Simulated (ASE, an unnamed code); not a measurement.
## Structural relaxation of C(100)/Li2S(111) interface (159 atoms)

Aim: bring C(100)/Li2S(111) interface (159 atoms) to a nearby minimum of the energy and see what moves.

Method: Kohn-Sham DFT, RPBE, PAW (set soft_2), plane waves, in the unnamed code.

**1. Starting point**

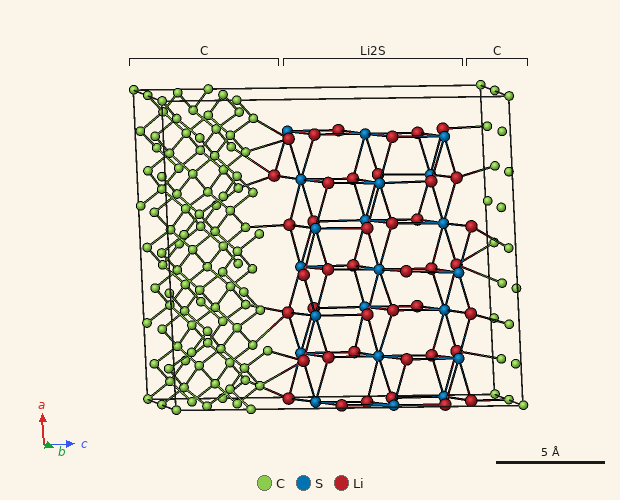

The starting structure, seen from the side, with the c axis across the page (carbon green, sulfur blue, lithium red). Bonds to atoms that aren't drawn are left out. Some periodic images of atoms are drawn too.

The cell holds 159 atoms: 96 C, 21 S and 42 Li. Its edges and angles: a = 14.632 Å, b = 7.064 Å, c = 16.477 Å, α = 90.0°, β = 90.0°, γ = 104.0°. It derives from C and Li2S. Diamond-structure C(100), 3 repeat layers, 16 surface cells, strained -0.51 and -0.99 %; antifluorite-type Li2S(111), 3 layers, 7 cells, +0.51 and +1.01 %; outer planes 1.87 Å apart and 1.93 Å at the second interface of the periodic stack; not relaxed, displaced by a Gaussian of 0.02 Å. Regions: C, 96 atoms (96 C); Li2S, 63 atoms (21 S and 42 Li).

What the set-up can't give: The host structure and its lattice constant were typed by rule, without a check against the phase diagram.

**2. Single point at the start**

The forces at the start show how far the geometry lies from a minimum of this functional.

input.yaml reads:

```yaml
crystal:
  lattice:
    - [14.6324, 0.0, 0.0]
    - [-1.7049, 6.85476, 0.0]
    - [0.0, 0.0, 16.4769]
  atoms:
    - { symbol: C, position: [0.00113, 0.00125, 0.00124] }
    - { symbol: C, position: [0.94158, 0.34849, 0.05474] }
    - { symbol: C, position: [0.99909, 0.24854, 0.10772] }
    - { symbol: C, position: [0.9361, 0.09493, 0.16184] }
    [... 149 atom lines left out ...]
    - { symbol: S, position: [0.00441, 0.93246, 0.63364] }
    - { symbol: Li, position: [0.00393, 0.59551, 0.58421] }
    - { symbol: Li, position: [0.00327, 0.26416, 0.68271] }
    - { symbol: S, position: [0.00511, 0.26176, 0.83301] }
    - { symbol: Li, position: [0.00408, 0.9304, 0.78201] }
    - { symbol: Li, position: [0.00288, 0.59671, 0.88396] }
kpoints:
  mp_grid: { grid: [1, 2, 1] }
hamiltonian:
  xc: rpbe
scf:
  occupations: { method: gaussian, width: 0.05 }
output:
  forces: true
  stress: true
  populations: true
  dos:
    method: { smearing: { sigma: 0.08 } }
    de: 0.1
    projected:
      site_lists:
        C: [C]
        Li: [Li]
        S: [S]
        Li2S: [96, 97, 98, 99, 100, 101, 102, 103, 104, 105, 106, 107, 108, 109, 110, 111, 112, 113, 114, 115, 116, 117, 118, 119, 120, 121, 122, 123, 124, 125, 126, 127, 128, 129, 130, 131, 132, 133, 134, 135, 136, 137, 138, 139, 140, 141, 142, 143, 144, 145, 146, 147, 148, 149, 150, 151, 152, 153, 154, 155, 156, 157, 158]
  eigenvalues: true
```

On the command line:

```bash
$ dft run input.yaml --threads 4 --pin off --max-ram 8192MiB --backend cpu --events-out ev --progress --plain --runs-dir out
```

Elapsed: 74 s, on 4 threads of Intel Xeon 6975P-C (Granite Rapids), shared host; peak memory 5.1 GiB; 4.4 min of CPU time.

The program notes that it cut back its work space to fit the memory limit.

Numbers from this run:

* free energy: -51820.3819 eV
* free energy per atom: -325.9144 eV/atom
* SCF cycles: 15
* pressure: -0.4726 GPa
* r.m.s. force component: 1.019 eV/Å
* longest force: 3.681 eV/Å
* Fermi energy: 5.631 eV
* levels partly filled by over 2 per cent: 8
* spilling of the projection: 0.007788

The r.m.s. force component of 1.0 eV/Å and the pressure of -0.47 GPa set the starting point.

Length of the force by element:

| element | coordination | atoms | mean length of the force (eV/Å) | spread | least | most |
| --- | --- | --- | --- | --- | --- | --- |
| C | all | 96 | 2.12 | 0.749 | 0.414 | 3.68 |
| Li | all | 42 | 0.237 | 0.0816 | 0.082 | 0.381 |
| S | all | 21 | 0.497 | 0.282 | 0.156 | 0.981 |

**3. Relaxation**

With the cell held, the atoms are moved downhill towards a nearby minimum.

input.yaml, the sections that differ from step 2:

```yaml
output:
  forces: true
relax:
  f_tol: 0.05
  max_steps: 116
# crystal, kpoints, hamiltonian, scf: as in step 2
```

Wall time 15 min (4 threads); peak memory 4.7 GiB.

Relaxation path (22 of 25):

| step | energy less that of the first step (eV) | largest force component (eV/Å) |
| --- | --- | --- |
| 1 | 0.0000 | 3.5466 |
| 2 | -5.2132 | 1.8646 |
| 3 | -9.5039 | 2.1353 |
| 4 | -17.1338 | 2.8761 |
| 6 | -31.5528 | 7.3879 |
| 7 | -35.8532 | 2.0130 |
| 8 | -37.4631 | 1.6604 |
| 9 | -38.1087 | 0.9605 |
| 10 | -38.4507 | 0.7325 |
| 11 | -38.6569 | 0.9922 |
| 12 | -38.9044 | 1.1379 |
| 14 | -39.2649 | 0.3375 |
| 15 | -39.3177 | 0.2261 |
| 16 | -39.3324 | 0.2011 |
| 17 | -39.3415 | 0.0937 |
| 18 | -39.3514 | 0.0707 |
| 19 | -39.3644 | 0.1823 |
| 20 | -39.3703 | 0.2239 |
| 22 | -39.4020 | 0.1004 |
| 23 | -39.4078 | 0.1260 |
| 24 | -39.4103 | 0.0529 |
| 25 | -39.4118 | 0.0248 |

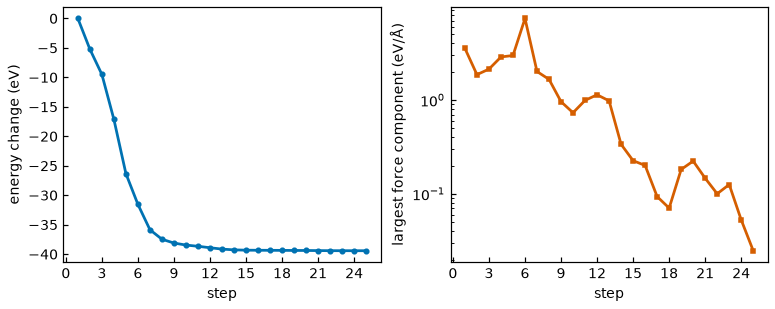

Energy and largest force along the relaxation.

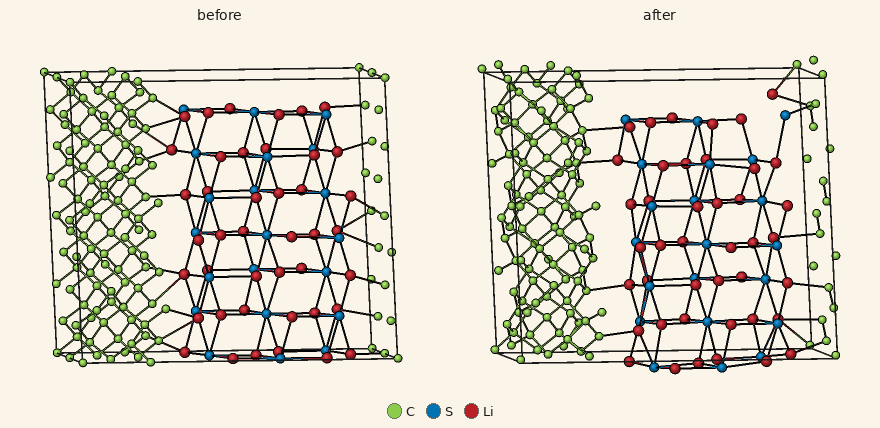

Before and after, at one scale. Bonds to atoms that aren't drawn are left out.

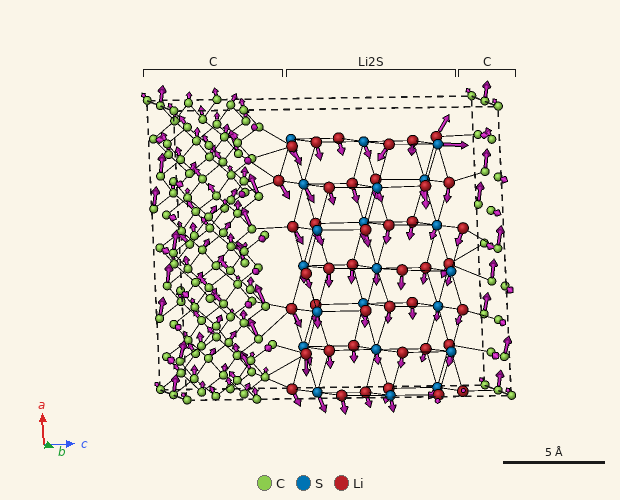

Displacements in the relaxation, exaggerated; the longest in the cell stands for 0.98 Å. Bonds to atoms that aren't drawn are left out. Some periodic images of atoms are drawn too.

The atoms that moved most (Å):

| atom | dx | dy | dz | length |
| --- | --- | --- | --- | --- |
| S112 | -0.066 | 0.060 | 0.980 | 0.984 |
| C96 | 0.842 | -0.307 | -0.172 | 0.913 |
| C72 | 0.797 | -0.304 | -0.201 | 0.876 |
| C73 | 0.796 | -0.297 | 0.203 | 0.873 |
| C25 | 0.784 | -0.318 | 0.183 | 0.865 |
| C48 | 0.778 | -0.290 | -0.229 | 0.861 |
| C37 | 0.779 | -0.322 | 0.171 | 0.860 |
| C61 | 0.794 | -0.277 | 0.154 | 0.855 |

The relaxation changed the energy by -248 meV/atom, and atoms moved by 0.48 Å r.m.s., 0.98 Å at most.

**4. Structure statistics after relaxation**

Density 2.13 g/cm³, 10.39 Å³ an atom.

Pair distribution functions g(r), in bins of 0.2 Å:

| r (Å) | total | C-C | C-Li | C-S | Li-Li | Li-S | S-S |
| --- | --- | --- | --- | --- | --- | --- | --- |
| 1.30 | 0.30 | 0.83 | 0.00 | 0.00 | 0.00 | 0.00 | 0.00 |
| 1.50 | 3.05 | 8.34 | 0.00 | 0.00 | 0.00 | 0.00 | 0.00 |
| 1.70 | 0.59 | 1.56 | 0.00 | 0.10 | 0.00 | 0.00 | 0.00 |
| 1.90 | 0.00 | 0.00 | 0.00 | 0.00 | 0.00 | 0.00 | 0.00 |
| 2.10 | 0.04 | 0.00 | 0.11 | 0.00 | 0.00 | 0.00 | 0.00 |
| 2.30 | 1.46 | 3.21 | 0.15 | 0.00 | 0.00 | 3.50 | 0.00 |
| 2.50 | 3.10 | 5.49 | 0.21 | 0.00 | 0.11 | 14.71 | 0.00 |
| 2.70 | 1.35 | 2.69 | 0.20 | 0.04 | 3.98 | 0.31 | 0.00 |
| 2.90 | 1.78 | 3.79 | 0.10 | 0.04 | 5.11 | 0.08 | 0.00 |
| 3.10 | 0.65 | 1.32 | 0.33 | 0.27 | 0.31 | 0.00 | 0.00 |
| 3.30 | 0.23 | 0.23 | 0.30 | 0.21 | 0.21 | 0.07 | 0.00 |
| 3.50 | 0.92 | 2.03 | 0.37 | 0.34 | 0.06 | 0.06 | 0.00 |
| 3.70 | 0.98 | 1.94 | 0.36 | 0.60 | 0.71 | 0.05 | 0.63 |
| 3.90 | 1.50 | 2.58 | 0.35 | 0.45 | 3.58 | 0.05 | 6.95 |
| 4.10 | 1.03 | 0.84 | 0.39 | 0.48 | 4.83 | 0.09 | 10.39 |
| 4.30 | 1.17 | 2.50 | 0.45 | 0.39 | 0.25 | 0.32 | 0.49 |
| 4.50 | 1.29 | 2.52 | 0.51 | 0.42 | 0.18 | 1.82 | 0.15 |
| 4.70 | 1.66 | 2.02 | 0.56 | 0.72 | 0.73 | 8.12 | 0.41 |
| 4.90 | 0.96 | 1.20 | 0.49 | 0.47 | 2.41 | 1.77 | 0.12 |
| 5.10 | 0.97 | 1.82 | 0.54 | 0.48 | 0.58 | 0.26 | 0.00 |
| 5.30 | 0.83 | 1.46 | 0.56 | 0.59 | 0.19 | 0.13 | 0.00 |
| 5.50 | 0.85 | 1.38 | 0.67 | 0.48 | 0.59 | 0.05 | 0.69 |
| 5.70 | 1.22 | 2.09 | 0.70 | 0.58 | 1.18 | 0.14 | 2.85 |
| 5.90 | 0.67 | 0.67 | 0.75 | 0.74 | 0.30 | 0.57 | 0.09 |
| 6.10 | 1.04 | 1.15 | 0.74 | 0.77 | 1.07 | 2.67 | 0.08 |
| 6.30 | 1.33 | 1.45 | 0.78 | 0.76 | 2.90 | 3.40 | 0.07 |
| 6.50 | 0.95 | 1.19 | 0.76 | 0.72 | 1.93 | 0.34 | 0.21 |
| 6.70 | 1.16 | 1.92 | 0.85 | 0.72 | 0.76 | 0.12 | 0.60 |

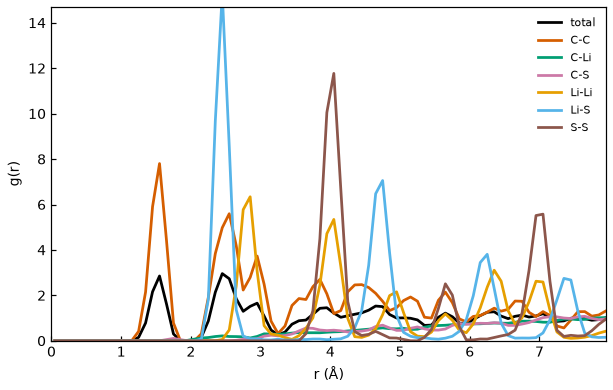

Pair distribution functions, lightly smoothed, with peaks cut at 14.

**5. Single point at the relaxed geometry**

The electronic structure is read at the final geometry, in a run of its own.

input.yaml reads:

```yaml
crystal:
  lattice:
    - [14.6324, 0.0, 0.0]
    - [-1.7049, 6.85476, 0.0]
    - [0.0, 0.0, 16.4769]
  atoms:
    - { symbol: C, position: [0.01268, 0.01147, 0.99373] }
    - { symbol: C, position: [0.95877, 0.34777, 0.05591] }
    - { symbol: C, position: [0.01798, 0.24902, 0.11007] }
    - { symbol: C, position: [0.96201, 0.09691, 0.15935] }
    [... 149 atom lines left out ...]
    - { symbol: S, position: [0.97162, 0.93273, 0.6375] }
    - { symbol: Li, position: [0.97638, 0.60372, 0.59022] }
    - { symbol: Li, position: [0.97695, 0.27355, 0.67531] }
    - { symbol: S, position: [0.98369, 0.2737, 0.81575] }
    - { symbol: Li, position: [0.99215, 0.94747, 0.77851] }
    - { symbol: Li, position: [0.00297, 0.57647, 0.88613] }
kpoints:
  mp_grid: { grid: [1, 2, 1] }
hamiltonian:
  xc: rpbe
scf:
  occupations: { method: gaussian, width: 0.05 }
output:
  forces: true
  stress: true
  populations: true
  dos:
    method: { smearing: { sigma: 0.1 } }
    de: 0.1
    projected:
      site_lists:
        C: [C]
        Li: [Li]
        S: [S]
        Li2S: [96, 97, 98, 99, 100, 101, 102, 103, 104, 105, 106, 107, 108, 109, 110, 111, 112, 113, 114, 115, 116, 117, 118, 119, 120, 121, 122, 123, 124, 125, 126, 127, 128, 129, 130, 131, 132, 133, 134, 135, 136, 137, 138, 139, 140, 141, 142, 143, 144, 145, 146, 147, 148, 149, 150, 151, 152, 153, 154, 155, 156, 157, 158]
  eigenvalues: true
  write_density: true
  write_potential: true
  volumetric_format: npy
```

It took 1.7 min on 4 threads; peak memory 5.1 GiB.

The run gave:

* free energy: -51859.7937 eV
* free energy per atom: -326.1622 eV/atom
* SCF cycles: 16
* pressure: 6.222 GPa
* r.m.s. force component: 0.0057 eV/Å
* longest force: 0.03026 eV/Å
* Fermi energy: 6.109 eV
* levels partly filled by over 2 per cent: 3
* spilling of the projection: 0.008121

Löwdin charges by element (they lack the spilled electrons, 0.032 e an atom on average):

| element | coordination | atoms | mean charge (e) | spread | least | most |
| --- | --- | --- | --- | --- | --- | --- |
| C | all | 96 | 0.0052 | 0.0655 | -0.356 | 0.0626 |
| Li | all | 42 | 0.655 | 0.0119 | 0.639 | 0.676 |
| S | all | 21 | -1.09 | 0.187 | -1.17 | -0.263 |

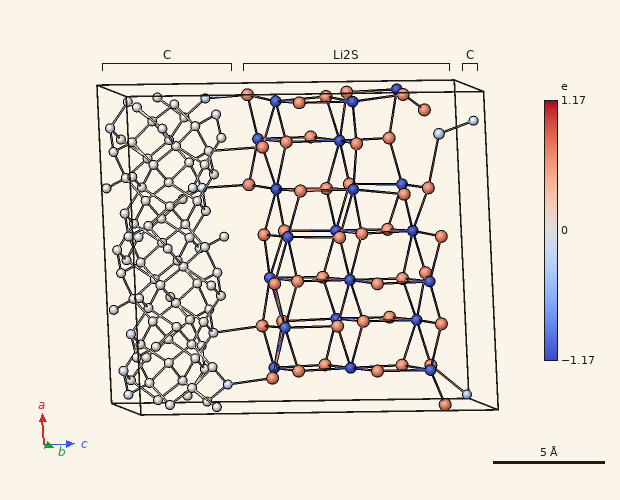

Atoms coloured by Löwdin charge. Some periodic images of atoms are drawn too.

By region:

| region | atoms | mean length of the force (eV/Å) |
| --- | --- | --- |
| C | 96 | 0.009 |
| Li2S | 63 | 0.005 |

States in the cell by windows of 1 eV, zero at the Fermi level; the larger projections on atomic orbitals stand beside the total:

| from (eV) | to (eV) | total | C p | Li2S | S p | C s | S s |
| --- | --- | --- | --- | --- | --- | --- | --- |
| -18 | -17 | 13.3 | 5.5 | 0.0 | 0.0 | 7.6 | 0.0 |
| -17 | -16 | 12.8 | 5.4 | 0.2 | 0.0 | 7.2 | 0.1 |
| -16 | -15 | 16.8 | 7.4 | 0.2 | 0.0 | 9.1 | 0.2 |
| -15 | -14 | 12.2 | 5.2 | 0.3 | 0.0 | 6.7 | 0.3 |
| -14 | -13 | 13.3 | 6.4 | 0.4 | 0.0 | 6.5 | 0.4 |
| -13 | -12 | 20.6 | 13.0 | 0.3 | 0.0 | 7.3 | 0.2 |
| -12 | -11 | 47.3 | 10.4 | 32.0 | 0.0 | 4.6 | 27.0 |
| -11 | -10 | 27.6 | 14.1 | 7.8 | 0.0 | 5.5 | 7.1 |
| -10 | -9 | 21.8 | 17.2 | 0.2 | 0.0 | 4.3 | 0.1 |
| -9 | -8 | 21.2 | 18.1 | 0.2 | 0.1 | 2.9 | 0.1 |
| -8 | -7 | 32.3 | 28.1 | 0.3 | 0.2 | 3.6 | 0.1 |
| -7 | -6 | 33.7 | 30.6 | 0.5 | 0.3 | 2.4 | 0.1 |
| -6 | -5 | 30.7 | 28.3 | 0.6 | 0.5 | 1.6 | 0.1 |
| -5 | -4 | 35.4 | 32.9 | 0.8 | 0.6 | 1.5 | 0.0 |
| -4 | -3 | 27.3 | 16.7 | 9.9 | 8.0 | 0.6 | 0.1 |
| -3 | -2 | 64.6 | 18.0 | 44.5 | 38.6 | 1.1 | 0.5 |
| -2 | -1 | 64.5 | 11.2 | 50.5 | 48.8 | 1.2 | 0.2 |
| -1 | 0 | 25.6 | 9.5 | 14.5 | 14.2 | 1.1 | 0.1 |
| 0 | 1 | 18.3 | 14.5 | 1.3 | 1.1 | 1.9 | 0.0 |
| 1 | 2 | 15.9 | 13.0 | 1.0 | 0.7 | 1.3 | 0.1 |
| 2 | 3 | 2.0 | 0.2 | 1.0 | 0.3 | 0.1 | 0.2 |
| 3 | 4 | 5.9 | 0.8 | 1.1 | 0.2 | 0.4 | 0.1 |
| 4 | 5 | 27.5 | 7.3 | 6.8 | 1.2 | 2.7 | 1.2 |

Between -26 and -18 eV lie 31 more states.

The stored curve holds about 552 of the 636 electrons; the rest, give or take the few that broadening carries across the Fermi level, lie in deeper levels below its range.

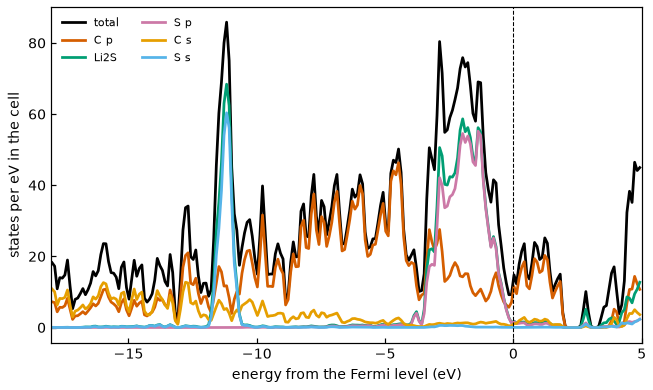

Total and projected density of states, with the broadening of the input.

The levels nearest the highest filled one (over half full), pooled over k-points and spins:

| level less the highest filled one (eV) | occupation |
| --- | --- |
| -0.453 | 2 |
| -0.395 | 2 |
| -0.343 | 2 |
| -0.247 | 2 |
| -0.178 | 2 |
| 0 | 1.26 |
| 0.0261 | 0.681 |
| 0.0773 | 0.063 |
| 0.228 | 0 |
| 0.256 | 0 |
| 0.264 | 0 |
| 0.365 | 0 |

Planar average of the electrostatic potential energy along the normal, with the Fermi level as zero, after a running mean with a triangular window 4 Å wide at its base:

| height (Å) | potential energy (eV) |
| --- | --- |
| 0.0 | -7.40 |
| 0.7 | -10.72 |
| 1.4 | -12.10 |
| 1.9 | -12.27 |
| 2.6 | -12.26 |
| 3.3 | -11.82 |
| 4.0 | -9.71 |
| 4.5 | -6.55 |
| 5.2 | -2.55 |
| 5.9 | -0.74 |
| 6.6 | -1.24 |
| 7.1 | -1.96 |
| 7.8 | -1.79 |
| 8.5 | -0.98 |
| 9.2 | -1.02 |
| 9.7 | -1.75 |
| 10.4 | -2.34 |
| 11.1 | -1.84 |
| 11.8 | -0.95 |
| 12.4 | -0.88 |
| 13.0 | -1.59 |
| 13.7 | -1.97 |
| 14.4 | -1.45 |
| 15.0 | -1.32 |
| 15.7 | -2.94 |
| 16.3 | -6.58 |

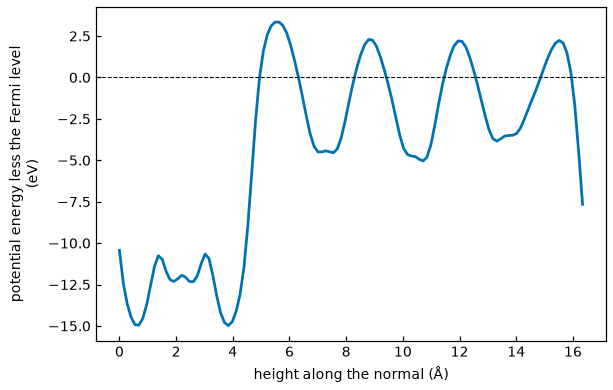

Planar average of the electrostatic potential energy; the dashed line is the Fermi level.

Mean Löwdin charges: C +0.01, Li +0.66, S -1.09 e (they miss 0.81 % of the electrons, so they add up to more than the cell's charge). Within 0.4 eV of the Fermi level the largest share is C p (70 % of the projected weight).

**6. Summary of results**

| Property | Result |
| --- | --- |
| energy change in the relaxation | -247.9 meV/atom |
| r.m.s. displacement | 0.482 Å |
| largest displacement | 0.984 Å |
| free energy per atom | -326.1622 eV/atom |
| density | 2.128 g/cm³ |
| pressure | 6.222 GPa |
| r.m.s. force component | 0.0057 eV/Å |
| wall time of the 3 DFT runs | 18 min |

In words: Relaxation lowers the energy by 248 meV/atom and moves atoms by 0.48 Å r.m.s.; the r.m.s. force component goes from 1.0 to 0.0057 eV/Å, the pressure goes from -0.47 to 6.2 GPa. From the first step to the last the energy fell by 39.412 eV, and the largest move was 0.98 Å (S112). 3 levels are partly filled, by over 2 % (on the run's k-points): at this level the cell shows no clear gap. Levels of broken or missing bonds inside a gap of the host would look the same.

**Limits.** The stress is far from hydrostatic: its diagonal is 3.8, 9.8, 5.1 GPa, compression counted positive. The pressure of 6.2 GPa says that the cell would expand at this level of theory.

[Logs are printed without paths, hosts, clocks, repeated set-up lines and the standing remarks that a program may print on its own settings, such as how far it seeks lower states.]

[Hosts, paths, dates, database ids (printed as entryN), source tags and the programs' standing remarks are cut or masked in the printed files.]
